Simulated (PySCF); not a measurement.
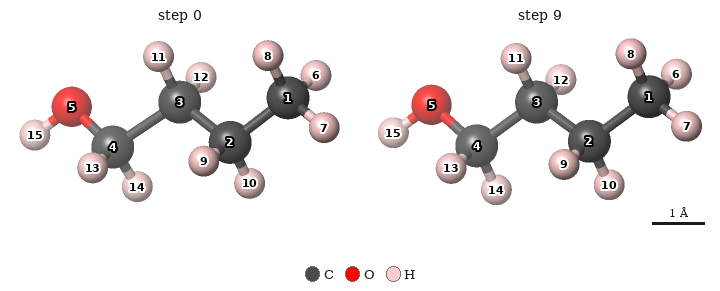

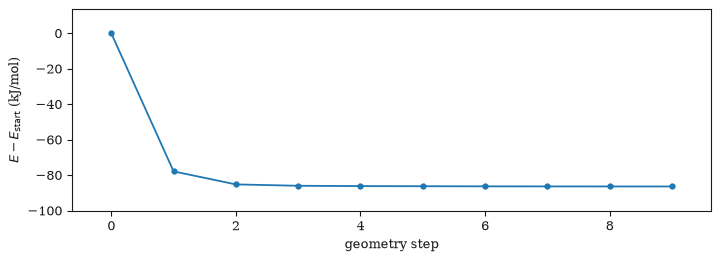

First and last geometry of a relaxation of C4H10O, with the history of the run. Style: ball-and-stick. Shown at a tilt.

The start comes from MMFF94s. Its atoms were then displaced at random by about 0.03 Å.

All numbers below come from PySCF 2.14.0, density-fitted response routines, PBE0-D3(BJ)/def2-SVP geometry optimisation, gas phase. 

> What do the curves and the structures tell?

It converged. The largest move after the best rigid fit is that of C1, 0.100 Å. Largest moves by element: C 0.100 Å, H 0.068 Å, O 0.039 Å. Some distances before and after: C3–C4 1.658 → 1.513 Å, C1–H6 1.017 → 1.102 Å, C4–O5 1.327 → 1.403 Å, C1–H8 1.159 → 1.102 Å. Bond angles that change, for instance: C3–C4–H13 100.6° → 109.2°, C2–C1–H6 119.1° → 111.2°, H9–C2–H10 112.2° → 105.7°. The energy falls by 86.4 kJ/mol in 9 geometry steps.

| step | E − E(0), kJ/mol |
| --- | --- |
| 0 | 0.00 |
| 1 | -77.86 |
| 2 | -85.22 |
| 3 | -85.99 |
| 4 | -86.18 |
| 5 | -86.24 |
| 6 | -86.31 |
| 7 | -86.35 |
| 8 | -86.37 |
| 9 | -86.38 |

The PBE0-D3(BJ)/def2-SVP geometry optimisation behind this (15 atoms in its input) needed 36 s of wall time on one thread of Arm Neoverse V2, with a peak memory of 0.51 GiB. The host was shared, so the time is rough.
